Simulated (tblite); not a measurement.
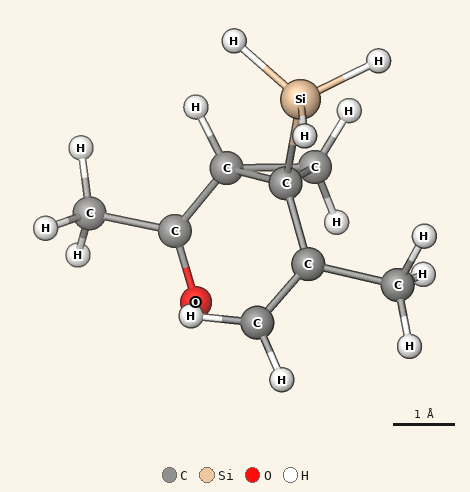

*The input geometry (ball-and-stick view, seen at a tilt).*

Bond lengths as drawn: C–C 1.33 to 1.52 Å, C–H 1.08 to 1.13 Å, C–O 1.24 Å, C–Si 1.87 Å and H–Si 1.46 to 1.48 Å.

Geometry relaxation, with input and output: C$_{8}$H$_{14}$OSi (part 1 of 2)

- system: C$_{8}$H$_{14}$OSi
- method: GFN2-xTB geometry optimisation, gas phase (tblite 0.8.0)

It belongs to a series of runs on one base structure; here: H on C replaced by isopropenyl.

What the program printed
```
step      E/eV     max force
  0    -815.99489    2.703
  1    -816.23559    2.572
  2    -816.33794    0.950
  3    -816.39027    0.541
  4    -816.43209    0.434
  5    -816.45913    0.419
  6    -816.47942    0.391
  7    -816.49209    0.238
  8    -816.50365    0.276
  9    -816.51641    0.332
 10    -816.52587    0.244
 11    -816.53328    0.180
 12    -816.53901    0.199
 13    -816.54492    0.201
 14    -816.55159    0.229
 15    -816.55828    0.154
 16    -816.56323    0.136
 17    -816.56641    0.118
 18    -816.56881    0.119
 19    -816.57116    0.105
 20    -816.57377    0.135
 21    -816.57637    0.135
 22    -816.57870    0.112
 23    -816.58069    0.118
 24    -816.58241    0.095
 25    -816.58395    0.113
 26    -816.58549    0.110
 27    -816.58717    0.093
 28    -816.58904    0.104
 29    -816.59089    0.112
 30    -816.59246    0.085
 31    -816.59383    0.077
 32    -816.59528    0.084
 33    -816.59689    0.114
 34    -816.59850    0.111
 35    -816.59991    0.102
 36    -816.60113    0.082
 37    -816.60241    0.116
 38    -816.60405    0.164
 39    -816.60622    0.173
 40    -816.60883    0.129
 41    -816.61159    0.107
 42    -816.61415    0.134
 43    -816.61651    0.175
 44    -816.61895    0.169
 45    -816.62145    0.122
 46    -816.62361    0.093
 47    -816.62541    0.101
 48    -816.62700    0.163
 49    -816.62874    0.154
 50    -816.63118    0.115
 51    -816.63560    0.093
 52    -816.63708    0.092
 53    -816.63900    0.086
 54    -816.64024    0.086
 55    -816.64177    0.090
 56    -816.64290    0.083
 57    -816.64412    0.103
 58    -816.64549    0.069
 59    -816.64700    0.095
 60    -816.64827    0.078
 61    -816.64894    0.068
 62    -816.64940    0.061
 63    -816.64976    0.046
 64    -816.65022    0.042
 65    -816.65050    0.041
 66    -816.65072    0.033
 67    -816.65090    0.030
 68    -816.65109    0.029
 69    -816.65129    0.029
 70    -816.65148    0.026
 71    -816.65168    0.032
 72    -816.65192    0.043
 73    -816.65225    0.043
 74    -816.65260    0.039
 75    -816.65288    0.034
 76    -816.65310    0.029
 77    -816.65332    0.030
 78    -816.65359    0.035
 79    -816.65386    0.038
 80    -816.65411    0.044
 81    -816.65438    0.038
 82    -816.65468    0.032
 83    -816.65499    0.036
 84    -816.65520    0.026
 85    -816.65533    0.028
 86    -816.65547    0.030
 87    -816.65568    0.035
 88    -816.65601    0.041
 89    -816.65631    0.039
 90    -816.65653    0.038
 91    -816.65672    0.032
 92    -816.65693    0.036
 93    -816.65720    0.037
 94    -816.65749    0.040
 95    -816.65774    0.040
 96    -816.65796    0.039
 97    -816.65824    0.038
 98    -816.65865    0.050
 99    -816.65923    0.065
100    -816.65999    0.079
101    -816.66082    0.074
102    -816.66164    0.081
103    -816.66257    0.056
104    -816.66339    0.067
105    -816.66455    0.082
106    -816.66530    0.081
107    -816.66577    0.059
108    -816.66635    0.087
109    -816.66679    0.049
110    -816.66749    0.055
111    -816.66846    0.090
112    -816.66961    0.082
113    -816.67077    0.071
114    -816.67155    0.085
115    -816.66798    0.286
116    -816.67259    0.043
117    -816.67311    0.041
118    -816.67257    0.212
119    -816.67521    0.044
120    -816.67586    0.044
121    -816.67677    0.092
122    -816.67747    0.046
123    -816.67804    0.044
124    -816.67902    0.048
125    -816.67956    0.048
126    -816.67999    0.040
127    -816.68048    0.048
128    -816.68091    0.045
129    -816.68130    0.038
130    -816.68166    0.035
131    -816.68203    0.032
132    -816.68239    0.035
133    -816.68279    0.038
134    -816.68319    0.042
135    -816.68356    0.060
136    -816.68398    0.051
137    -816.68450    0.058
138    -816.68499    0.044
139    -816.68521    0.044
140    -816.68548    0.038
141    -816.68565    0.033
142    -816.68584    0.035
143    -816.68601    0.033
144    -816.68620    0.034
145    -816.68641    0.030
146    -816.68661    0.032
147    -816.68676    0.023
148    -816.68687    0.024
149    -816.68699    0.024
150    -816.68713    0.027
151    -816.68727    0.027
152    -816.68736    0.026
153    -816.68743    0.023
154    -816.68751    0.018
155    -816.68762    0.023
156    -816.68771    0.019
157    -816.68777    0.013
158    -816.68781    0.013
159    -816.68785    0.013
160    -816.68790    0.015
161    -816.68796    0.017
162    -816.68802    0.017
163    -816.68808    0.019
164    -816.68814    0.018
165    -816.68820    0.017
166    -816.68826    0.018
167    -816.68832    0.017
168    -816.68838    0.015
169    -816.68844    0.014
170    -816.68850    0.015
171    -816.68857    0.013
172    -816.68864    0.014
173    -816.68872    0.017
174    -816.68880    0.021
175    -816.68890    0.020
176    -816.68900    0.027
177    -816.68907    0.016
178    -816.68912    0.016
179    -816.68917    0.015
180    -816.68922    0.014
181    -816.68928    0.012
182    -816.68931    0.011
183    -816.68935    0.010
184    -816.68938    0.009
```

Trajectory as extended XYZ (Å, eV, eV/Å), 9 of the 185 frames kept, from step=0 to step=184
```
24
Properties=species:S:1:pos:R:3:forces:R:3 step=0 energy=-815.99489
C     1.0069   -0.2923    1.9092   -0.6660   0.3920  -0.2150
C     1.2583   -0.0316    0.6251    0.5250  -0.8560   2.0640
C     2.6599   -0.3490    0.1545   -0.7010   0.5160  -1.5220
C     0.3140    0.5269   -0.3448    0.9890  -0.7020  -0.3230
Si    0.5779    2.3280   -0.7543    0.5820   0.6920   0.1230
C     0.0688   -0.3996   -1.5211    1.0370  -0.3010   0.0580
C    -1.0404   -0.0250   -0.6049   -2.0490   0.9160  -0.3770
C    -1.6757   -1.0605    0.2151    0.4980  -2.2330   1.4390
C    -3.1575   -1.0676    0.4857   -0.8520   0.2440  -0.9240
O    -1.0754   -2.0119    0.7343    0.0410   1.3850  -1.0050
H     1.7913   -0.7036    2.5202   -0.2060  -0.0060   0.1770
H     0.0346   -0.1137    2.3796    0.5380  -0.0850  -0.2270
H     3.0309    0.6020   -0.2800    0.3610  -0.5250   0.3780
H     3.3027   -0.7612    0.9393   -0.2930   0.2690  -0.4720
H     2.5524   -1.0372   -0.7174    0.4570   0.2120   0.7300
H    -0.7062    3.0025   -0.9059   -0.0630   0.0590  -0.0320
H     1.3774    2.9321    0.3388   -0.2270  -0.1120  -0.3030
H     1.3302    2.3502   -2.0216   -0.0650   0.1490   0.0820
H     0.2199    0.0925   -2.4810   -0.5170  -0.6960  -0.0010
H     0.4452   -1.4485   -1.3772   -0.4360   1.1700  -0.4570
H    -1.7607    0.7546   -0.9839    0.5060  -0.9020   0.3420
H    -3.7382   -0.5510   -0.3239    0.4060  -0.5590   0.7140
H    -3.4479   -2.1416    0.5893    0.0310   0.9590  -0.1640
H    -3.3803   -0.5743    1.4323    0.1020   0.0140  -0.0850
24
Properties=species:S:1:pos:R:3:forces:R:3 step=23 energy=-816.58069
C     0.9484   -0.2392    1.9205   -0.0080   0.0170   0.0290
C     1.2810   -0.0749    0.6512   -0.0140  -0.0640   0.0250
C     2.6605   -0.3401    0.1344    0.0340   0.0020   0.0130
C     0.3686    0.4732   -0.3851   -0.0590  -0.0150   0.0520
Si    0.6271    2.3237   -0.7368    0.0250   0.0320   0.0080
C     0.0200   -0.3966   -1.5445    0.0190   0.0180  -0.0410
C    -1.0528   -0.0543   -0.5411   -0.0180  -0.0020   0.0030
C    -1.6094   -1.1816    0.2418   -0.0610   0.0280  -0.0020
C    -3.1023   -1.0655    0.4818   -0.0290  -0.0100  -0.0020
O    -0.9660   -2.1320    0.6210   -0.0020   0.0370  -0.0410
H     1.6531   -0.6185    2.6410   -0.0070   0.0080  -0.0020
H    -0.0397   -0.0303    2.2915   -0.0270   0.0250  -0.0210
H     3.0784    0.5875   -0.2571    0.0710   0.0050  -0.0200
H     3.3048   -0.7195    0.9210    0.0400  -0.0150   0.0120
H     2.6317   -1.0611   -0.6806    0.0130  -0.0180   0.0120
H    -0.6766    2.9771   -0.8808    0.0070  -0.0060  -0.0100
H     1.3784    2.9256    0.3631   -0.0250  -0.0280   0.0080
H     1.3774    2.4652   -1.9894   -0.0150  -0.0090   0.0090
H    -0.0504    0.0211   -2.5355   -0.0290   0.0660  -0.0930
H     0.3563   -1.4233   -1.5233    0.0200  -0.0350   0.0170
H    -1.7943    0.6778   -0.8362    0.0040   0.0170  -0.0430
H    -3.5931   -0.5600   -0.3457   -0.0040  -0.0140  -0.0030
H    -3.5377   -2.0531    0.6106    0.0350   0.0040   0.0950
H    -3.2751   -0.4817    1.3859    0.0330  -0.0440  -0.0060
24
Properties=species:S:1:pos:R:3:forces:R:3 step=46 energy=-816.62361
C     0.8551   -0.1691    1.8758   -0.0410  -0.0070   0.0530
C     1.2307   -0.1083    0.6080   -0.0020   0.0680   0.0280
C     2.6349   -0.4223    0.1881   -0.0280   0.0070  -0.0220
C     0.3538    0.4553   -0.4561    0.0360   0.0080  -0.0180
Si    0.6373    2.3225   -0.7003   -0.0200  -0.0110   0.0140
C     0.0027   -0.3400   -1.6693    0.0160  -0.0130   0.0170
C    -1.0730   -0.0566   -0.6472    0.0310   0.0490  -0.0230
C    -1.5779   -1.2112    0.1349    0.0740   0.0410  -0.0380
C    -3.0122   -1.0848    0.6001    0.0440   0.0000  -0.0030
O    -0.9086   -2.1899    0.3712   -0.0040  -0.0210  -0.0080
H     1.5241   -0.5047    2.6487    0.0190  -0.0490  -0.0010
H    -0.1367    0.0926    2.2023   -0.0470   0.0070  -0.0590
H     3.1007    0.4724   -0.2276   -0.0020  -0.0110  -0.0380
H     3.2202   -0.7559    1.0406    0.0070  -0.0270  -0.0170
H     2.6523   -1.1970   -0.5758   -0.0330  -0.0080  -0.0170
H    -0.6491    2.9899   -0.8931   -0.0680   0.0100  -0.0450
H     1.2918    2.8731    0.4812    0.0290  -0.0170   0.0480
H     1.4702    2.5339   -1.8859    0.0100  -0.0270  -0.0180
H    -0.0575    0.1493   -2.6334   -0.0320   0.0070   0.0760
H     0.3265   -1.3716   -1.7255    0.0240   0.0360   0.0660
H    -1.8189    0.6923   -0.8898   -0.0070  -0.0610  -0.0080
H    -3.6585   -0.7945   -0.2250    0.0150   0.0090   0.0090
H    -3.3438   -2.0331    1.0113   -0.0280  -0.0310   0.0260
H    -3.0757   -0.3225    1.3743    0.0070   0.0390  -0.0230
24
Properties=species:S:1:pos:R:3:forces:R:3 step=69 energy=-816.65129
C     0.7543   -0.1602    1.8648    0.0150  -0.0070  -0.0030
C     1.1768   -0.0920    0.6123   -0.0090   0.0060  -0.0180
C     2.5551   -0.4976    0.1911   -0.0050  -0.0020  -0.0040
C     0.3399    0.5011   -0.4685   -0.0020   0.0080  -0.0110
Si    0.6080    2.3710   -0.6747   -0.0080  -0.0100  -0.0020
C     0.0540   -0.2860   -1.7045    0.0270   0.0090   0.0070
C    -1.0587   -0.0588   -0.7161   -0.0010  -0.0100  -0.0120
C    -1.5141   -1.2318    0.0686   -0.0040  -0.0050   0.0150
C    -2.8824   -1.0739    0.6924   -0.0170  -0.0010   0.0160
O    -0.8567   -2.2386    0.1950   -0.0140   0.0180  -0.0010
H     1.3735   -0.5521    2.6523    0.0140  -0.0110   0.0160
H    -0.2373    0.1507    2.1494    0.0090  -0.0010  -0.0070
H     3.0563    0.3440   -0.2879    0.0110  -0.0040  -0.0050
H     3.1454   -0.8278    1.0413   -0.0120   0.0070   0.0130
H     2.5026   -1.3103   -0.5314    0.0020  -0.0100  -0.0010
H    -0.6640    3.0309   -0.9787   -0.0090  -0.0210  -0.0060
H     1.1768    2.8962    0.5637   -0.0120   0.0110   0.0050
H     1.5294    2.5747   -1.7964    0.0040   0.0110   0.0100
H     0.0044    0.2222   -2.6574   -0.0140  -0.0060   0.0150
H     0.4254   -1.3001   -1.7597   -0.0160   0.0030   0.0030
H    -1.8384    0.6505   -0.9659    0.0120   0.0100   0.0020
H    -3.6334   -0.9845   -0.0903    0.0080  -0.0010  -0.0180
H    -3.1118   -1.9377    1.3109    0.0070   0.0020  -0.0040
H    -2.9168   -0.1701    1.2972    0.0140   0.0030  -0.0100
24
Properties=species:S:1:pos:R:3:forces:R:3 step=92 energy=-816.65693
C     0.7775   -0.1769    1.8589   -0.0050   0.0120  -0.0200
C     1.1929   -0.0992    0.6040    0.0210  -0.0030   0.0120
C     2.5610   -0.5413    0.1831    0.0000   0.0030  -0.0070
C     0.3546    0.5072   -0.4697    0.0060  -0.0100   0.0180
Si    0.5642    2.3853   -0.6640   -0.0070  -0.0030   0.0140
C     0.0670   -0.2726   -1.7089    0.0000  -0.0060  -0.0030
C    -1.0449   -0.0545   -0.7189    0.0010  -0.0050   0.0020
C    -1.5054   -1.2217    0.0689    0.0150  -0.0110   0.0120
C    -2.8681   -1.0435    0.6990    0.0110   0.0050   0.0000
O    -0.8591   -2.2357    0.1945   -0.0040   0.0130  -0.0060
H     1.3946   -0.5891    2.6392   -0.0130   0.0150  -0.0220
H    -0.2085    0.1450    2.1496   -0.0020   0.0090   0.0190
H     3.0726    0.2673   -0.3397   -0.0080  -0.0170  -0.0100
H     3.1538   -0.8412    1.0442   -0.0210   0.0150  -0.0250
H     2.4864   -1.3901   -0.4959    0.0100   0.0190  -0.0020
H    -0.7150    2.9681   -1.0820    0.0130  -0.0070   0.0000
H     0.9897    2.9439    0.6159   -0.0030   0.0050   0.0110
H     1.5577    2.6482   -1.7081    0.0200  -0.0170   0.0150
H     0.0115    0.2389   -2.6588   -0.0090   0.0100  -0.0060
H     0.4375   -1.2858   -1.7715    0.0100  -0.0150   0.0050
H    -1.8222    0.6591   -0.9621   -0.0020   0.0050  -0.0110
H    -3.6233   -1.0205   -0.0848   -0.0070   0.0020   0.0070
H    -3.0759   -1.8695    1.3729   -0.0170  -0.0140   0.0050
H    -2.9104   -0.1017    1.2418   -0.0070  -0.0040  -0.0070
```

Run time: the GFN2-xTB geometry optimisation behind this (24 atoms in its input) took 1.9 s of wall time on one thread of Arm Neoverse V1, with a peak memory of 0.18 GiB. The host was shared with other jobs, which can slow a run.
